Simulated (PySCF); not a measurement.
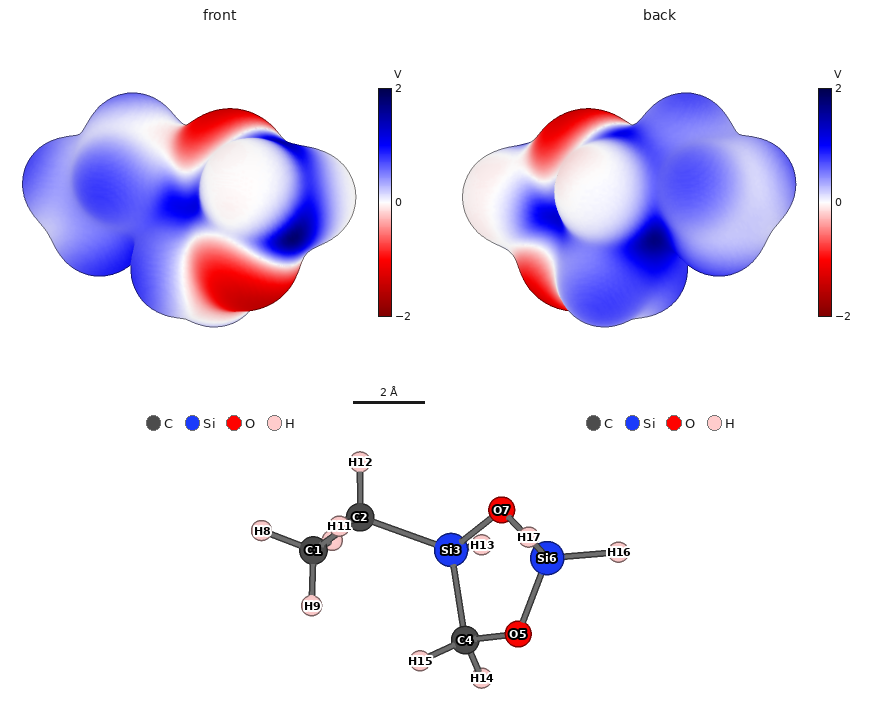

Figure 1: C₃H₁₀O₂Si₂. The molecular electrostatic potential painted on the density surface at 0.002 e/bohr³, seen from the front and from behind; red is negative and blue positive. The bare structure is drawn below in the same view.

Geometry: GFN2-xTB.

Computed with PBE0/pcSseg-1, SCF density, gas phase, non-relativistic in PySCF.

The calculation's input:

```
{"job": {"xc": "PBE0", "basis": "pcSseg-1", "kind": "nmr", "pop": true}, "charge": 0, "multiplicity": 1}
C     -2.633961     0.062020    -0.009210
C     -1.374114     0.892965    -0.217386
Si     0.127857    -0.189691    -0.597893
C      0.875394    -1.091785     0.931465
O      2.245215    -0.727303     0.991118
Si     2.796005     0.389738    -0.050433
O      1.441477     0.712177    -0.931726
H     -3.492517     0.699678     0.193117
H     -2.510994    -0.621842     0.827062
H     -2.849215    -0.527799    -0.896345
H     -1.197509     1.508213     0.667096
H     -1.535949     1.581809    -1.046458
H     -0.052867    -1.122955    -1.712045
H      0.828055    -2.181582     0.865819
H      0.412742    -0.802080     1.880255
H      3.771321    -0.198006    -0.950262
H      3.142062     1.628473     0.623993
```

Run with:

```sh
OMP_NUM_THREADS=1 python ens_run.py task.json out
```

Q: Which sites attract a positive test charge, and which a negative one?

A: A positive charge is drawn to the negative regions and a negative charge to the positive ones. The most negative region (about −1.4 V) lies over O5, the most positive (about +1.6 V) over Si3 and Si6. O5 is a likely acceptor of a hydrogen bond.

Q: How polar is the molecule by this calculation?

A: Its dipole moment is 1.63 D.

Timing: the PBE0/pcSseg-1 NMR shielding run behind this (17 atoms in its input) took 29 s on one thread of AMD EPYC 7B13, with a peak memory of 0.85 GiB. The host was shared with other jobs, which can slow a run.
